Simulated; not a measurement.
# CH4BF2NS: geometry optimisation in Python

The task is a geometry optimisation, for CH4BF2NS.

Program: an electronic-structure code, driven from Python. Level of theory: Hartree-Fock/def2-SVP. These are calculated values, not measurements.

### 1 The system

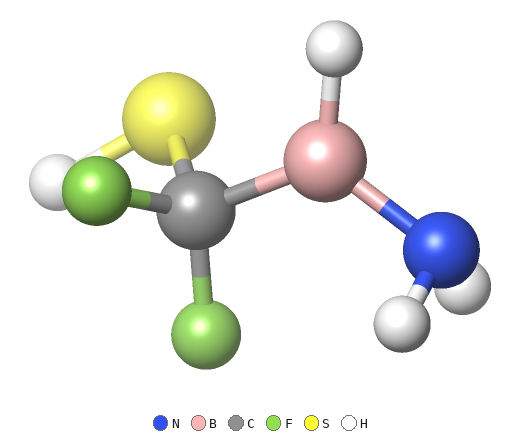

The starting structure, viewed from a chosen angle; nitrogen blue, boron pink, carbon grey, fluorine green, sulfur yellow, hydrogen white.

No structure file is read: the coordinates are typed or built in the script.

### 2 Script

Input file opt_ch4bf2ns.py:

```python
"""Relax the CH4BF2NS molecule."""

from dataclasses import dataclass
import itertools
import logging
import sys

import dft as az
from ase import Atoms
from ase.data import atomic_numbers, covalent_radii
import numpy as np

logging.basicConfig(stream=sys.stdout, format="%(levelname)s %(message)s")
logger = logging.getLogger("dft_job")
logger.setLevel(logging.INFO)


@dataclass
class RunConfig:
    basis: str = "def2-SVP"
    xc: str = "hf"


opts = RunConfig()

atoms = Atoms(["N", "B", "C", "F", "F", "S", "H", "H", "H", "H"], positions=[
    (-0.5237, -1.8026, 0.718),
    (-0.3165, -0.2703, 0.8802),
    (-0.0249, 0.6674, -0.3825),
    (0.0622, -0.0634, -1.5403),
    (-0.9414, 1.6582, -0.463),
    (1.6503, 1.4252, -0.1557),
    (0.2942, -2.1654, 0.2427),
    (-1.3385, -1.8423, 0.0413),
    (-0.3468, 0.2211, 2.0059),
    (1.5682, 2.1211, -1.3436),
])
geometry = az.Crystal.molecule_from_ase(atoms)

base = geometry.calculation()
base = base.basis(gaussian=opts.basis).functional(opts.xc)
symbols = [site.symbol for site in geometry.cartesian_sites]
start = np.array([site.position_ang for site in geometry.cartesian_sites], dtype=float)
summary = base.relax(force_tolerance=0.005).run(threads=1).report
end = np.array(summary["positions_ang"])

logger.info("reference energy %16.6f eV" % summary["reference_energy_ev"])
logger.info("total energy     %16.6f eV" % summary["free_energy_ev"])
print("occupied orbitals outside the frozen core (up, down):", summary["n_occupied"], " frozen:", summary["n_frozen"], " virtual:", summary["n_virtual"])

# pairs closer than 1.2 times the sum of covalent radii, before or after
radius = [covalent_radii[atomic_numbers[s]] for s in symbols]
span = lambda where, i, j: np.linalg.norm(where[i] - where[j])
bonded = [(i, j) for i, j in itertools.combinations(range(len(symbols)), 2) if min(span(start, i, j), span(end, i, j)) < 1.2 * (radius[i] + radius[j])]
logger.info("pair        before    after (A)")
for i, j in bonded:
    print(f"{symbols[i]}{i}-{symbols[j]}{j}".ljust(10), f"{span(start, i, j):8.4f} {span(end, i, j):8.4f}")
```

### 3 Launch

The run is started by

```sh
$ python opt_ch4bf2ns.py
```

The program printed:

```text
INFO reference energy    -19467.057490 eV
INFO total energy        -19467.057490 eV
occupied orbitals outside the frozen core (up, down): [28, 28]  frozen: 0  virtual: [80, 80]
INFO pair        before    after (A)
N0-B1        1.5547   1.3776
N0-H6        1.0132   1.0004
N0-H7        1.0599   0.9987
B1-C2        1.5996   1.6139
B1-H8        1.2287   1.1960
C2-F3        1.3719   1.3486
C2-F4        1.3521   1.3455
C2-S5        1.8526   1.8080
S5-H9        1.3792   1.3355
```

It took 44 s on 1 thread of AMD EPYC 9B14 (Zen 4), shared host; peak memory 0.31 GiB.

### 4 The run's own record

From the engine's report, whether the script printed it or not:

```
             item         value
SCF cycles in all           168
         orbitals           108
total energy (eV)  -19467.05749
```

### 5 Path of the relaxation

The steps of the relaxation:

```csv
step,E - E(step 1) (eV),largest force component (eV/Å)
1,0.0000,3.1326
2,-0.4091,1.3028
3,-0.4670,0.3856
4,-0.4933,0.2442
5,-0.5943,1.1919
6,-0.8299,1.0484
7,-1.0678,1.8881
8,-1.3435,1.5735
9,-1.5694,1.1144
10,-1.6738,1.4332
11,-1.7381,1.5475
12,-1.7422,0.6450
13,-1.7712,0.2096
14,-1.7721,0.1095
15,-1.7731,0.0281
16,-1.7735,0.0279
17,-1.7735,0.0290
18,-1.7736,0.0037
```

Step 1 is the start.

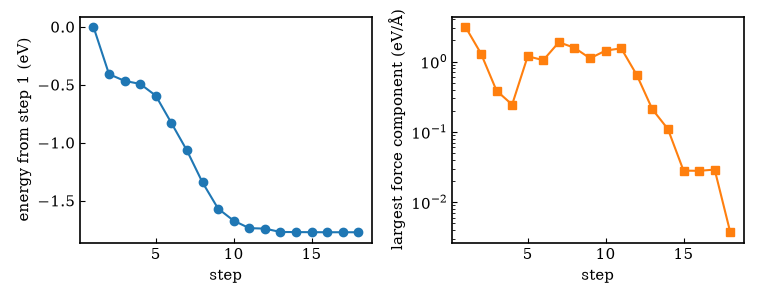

Energy and largest force along the relaxation.

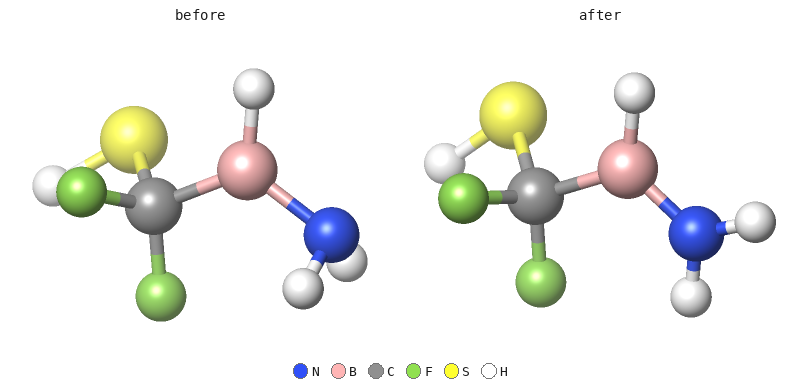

Before and after, at one scale.

Before: Bond lengths: N1–B2 1.555 Å, B2–C3 1.600 Å, C3–F4 1.372 Å, C3–F5 1.352 Å, C3–S6 1.853 Å, N1–H7 1.013 Å, N1–H8 1.060 Å, B2–H9 1.229 Å, S6–H10 1.379 Å. Angles: N1–B2–C3 121.3°, N1–B2–H9 119.1°, C3–B2–H9 119.6°, B2–N1–H7 107.1°, B2–N1–H8 101.9°, H7–N1–H8 107.9°, B2–C3–F4 111.4°, B2–C3–F5 110.7°, B2–C3–S6 107.9°, F4–C3–F5 112.5°, F4–C3–S6 105.3°, F5–C3–S6 108.7°, C3–S6–H10 92.7°.

After: Bond lengths: N1–B2 1.378 Å, B2–C3 1.614 Å, C3–F4 1.349 Å, C3–F5 1.345 Å, C3–S6 1.808 Å, N1–H7 1.000 Å, N1–H8 0.999 Å, B2–H9 1.196 Å, S6–H10 1.335 Å. Angles: N1–B2–C3 118.5°, N1–B2–H9 122.4°, C3–B2–H9 119.2°, B2–N1–H7 122.4°, B2–N1–H8 123.1°, H7–N1–H8 114.4°, B2–C3–F4 111.2°, B2–C3–F5 109.7°, B2–C3–S6 110.8°, F4–C3–F5 105.1°, F4–C3–S6 109.5°, F5–C3–S6 110.5°, C3–S6–H10 95.9°.

### 6 Outcome

| quantity | value |
| --- | --- |
| total energy | -19467.0575 eV |
| dipole moment | 2.48 D |
| moves of the relaxation | 17 |
| energy gained | 1.774 eV |
| last largest force component | 0.0037 eV/Å |

After 17 moves the largest shift is 1.301 Å, of atom 8 (H). So large a move can change the bonding: the results belong to the relaxed structure. The end point is the stationary point reached from this start; no frequency run checks that it is a minimum, and the basis set is modest.
